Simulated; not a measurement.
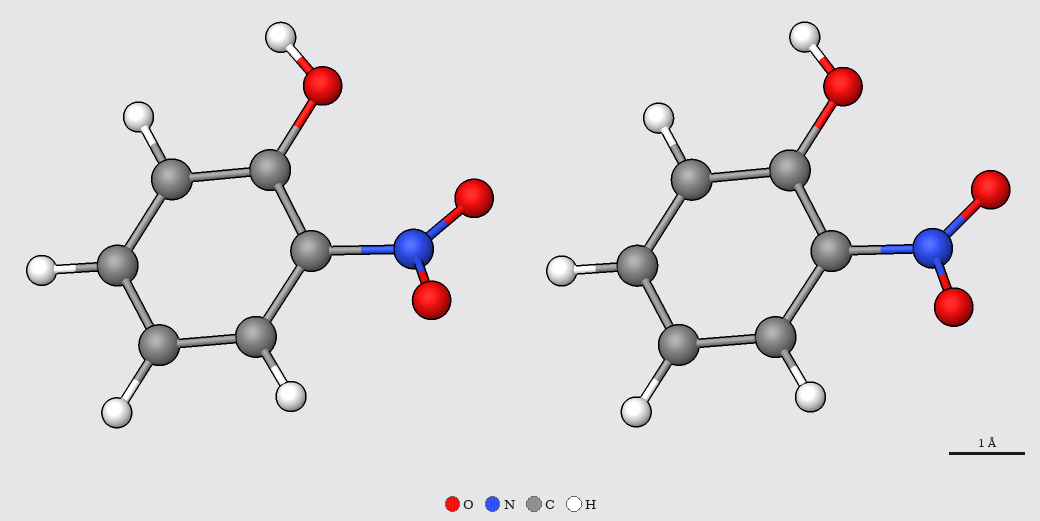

Two geometries of C6H5NO3, drawn at one scale. One is the start of a relaxation, the other its converged end. Style: ball-and-stick. Shown at a tilt.

Level of theory: RKS PBE0-D4/def2-TZVP. (force threshold 0.005 eV/Å; at most 150 steps)

Q: Which of the two is the end point?

A: The left one is the relaxed one. The start comes from GFN2-xTB. An O atom moves most after the best rigid fit: 0.15 Å. By element the largest moves are O 0.15 Å, H 0.07 Å, N 0.02 Å, C 0.02 Å. Among the contacts that change: C–N 1.440 → 1.460 Å, C–C 1.404 → 1.399 Å, C–H 1.082 → 1.086 Å. Among the angles between lasting bonds that change: C–O–H 111.2° → 108.9°. After 6 geometry steps the energy has fallen by 0.019 eV. Largest force component: 0.58 eV/Å at the start, 0.0047 eV/Å at the end. The run took about 26 s of wall time on a shared GPU.

Hardware used: one NVIDIA H100 GPU, with 2 threads of AMD EPYC 7R13. The host and GPU were shared, and the program was a development build.
